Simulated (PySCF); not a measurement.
C$_{6}$H$_{9}$Al (SMILES C=[CH][Al]([CH3])[C]#CC)

Input file:

```
{"job": {"kind": "nmr", "xc": "PBE0", "basis": "pcSseg-1"}, "charge": 0, "multiplicity": 1}
C     -3.191766    -1.069545     0.392002
C     -1.872394    -1.219257     0.515184
Al    -0.628058     0.192187    -0.119045
C     -1.341232     1.856414    -0.952258
C      1.282611    -0.087872     0.091128
C      2.480489    -0.248946     0.218349
C      3.908993    -0.439982     0.367453
H     -3.614970    -0.179107    -0.055183
H     -3.914713    -1.807227     0.720744
H     -1.521057    -2.145522     0.975848
H     -1.927525     1.672165    -1.859567
H     -0.515532     2.517154    -1.240285
H     -1.988003     2.435202    -0.283271
H      4.242957    -1.274125    -0.250607
H      4.152502    -0.653879     1.408656
H      4.440100     0.461285     0.059440
```

Launched as:

```sh
OMP_NUM_THREADS=1 python probes_run.py task.json out
```

Geometry: GFN2-xTB.

Theory: PySCF, PBE0/pcSseg-1, SCF density, gas phase, non-relativistic.

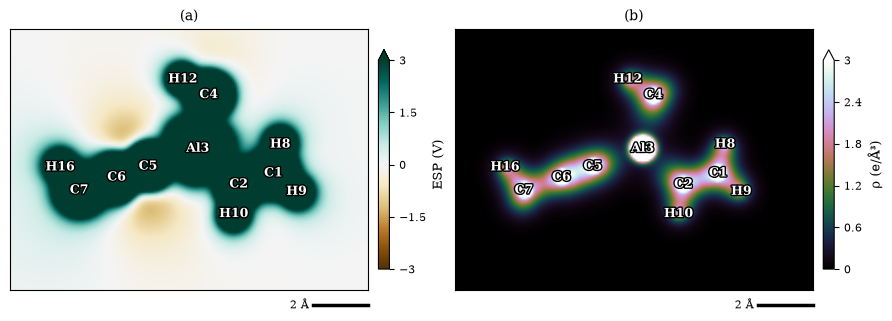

Figure 1. (a) molecular electrostatic potential; (b) electron density on the plane of atoms C1, C2 and Al3.

Interpret the plot.

The section cuts through C, Al and H sites.
C–C (1.22 Å): ρ at the midpoint is about 2.7 e/Å³.
C–Al (1.94 Å): the density is about 0.68 e/Å³ at the midpoint.
C–H (1.08 Å): ρ at the midpoint is about 2 e/Å³.
C–C (1.33 Å): the density is about 2.3 e/Å³ at the midpoint.
C–Al (1.99 Å): ρ is about 0.69 e/Å³ halfway.
In this plane, outside the dense part of the molecule, the potential is most negative (−1.2 V) near C5.

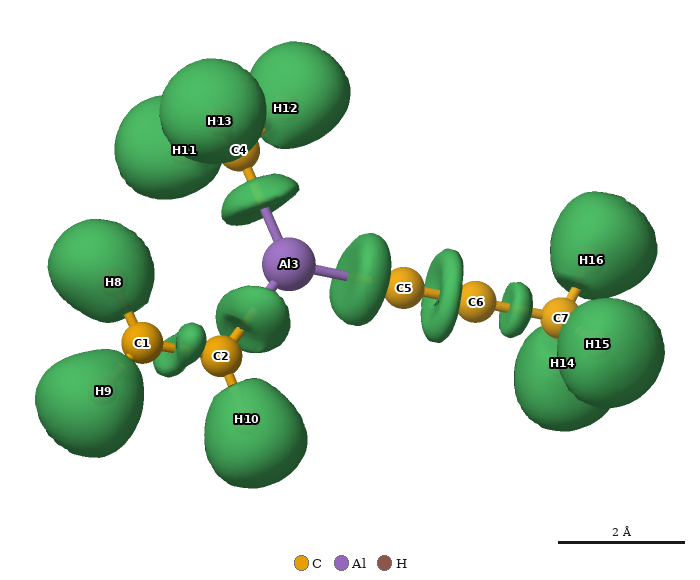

Figure 2. Isosurface of the electron localisation function at 0.85 (green), seen at a tilt. Core shells and regions of very low density are left out.

Identify the bonds, lone pairs and shells in this picture.

The ELF exceeds this value in two regions between bonded Al–C atoms (shared pairs), three regions between bonded C–C atoms (shared pairs), nine regions around hydrogen nuclei and one lobe of the valence shell of C pointing towards Al (polar bonds). Along the contacts the grid gives the following. C–C (1.22 Å): the ELF peaks at about 0.85 between the atoms; a short, multiple covalent bond. C–Al (1.94 Å): the ELF peaks at about 0.95 between the atoms (a shared but strongly polarised pair).

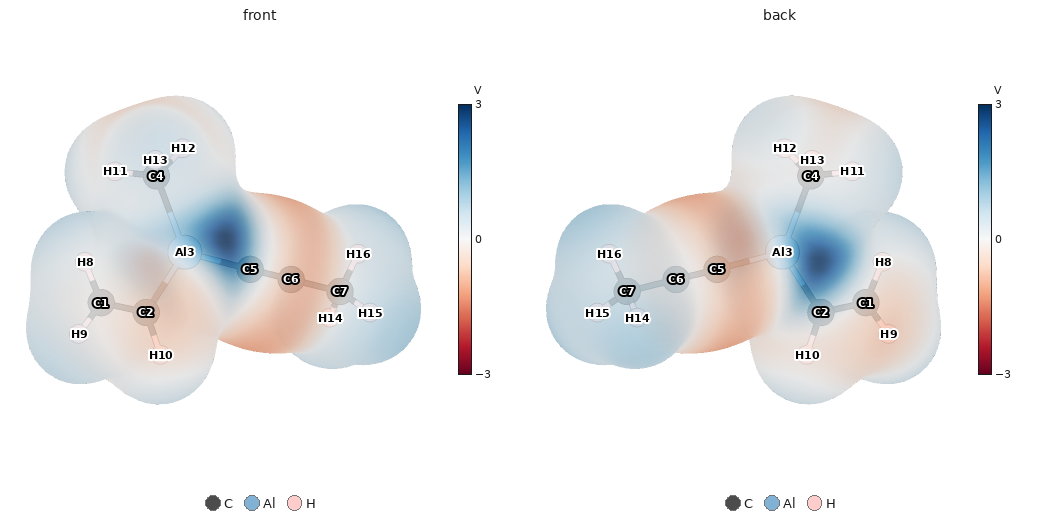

Figure 3. The molecular electrostatic potential painted on the density surface at 0.002 e/bohr³, seen from the front and from behind; the colour scale runs from red (negative) to blue (positive).

Describe the electrostatic potential map.

The most negative region (about −1.1 V) lies over C5 and C6, the most positive (about +2.8 V) over Al3.

How polar is the molecule by this calculation?

Its dipole moment is 0.88 D.

The PBE0/pcSseg-1 NMR shielding run behind this (16 atoms in its input) took 29 s (wall time) on one thread of Arm Neoverse V1, with a peak memory of 0.76 GiB. The host was shared with other jobs.
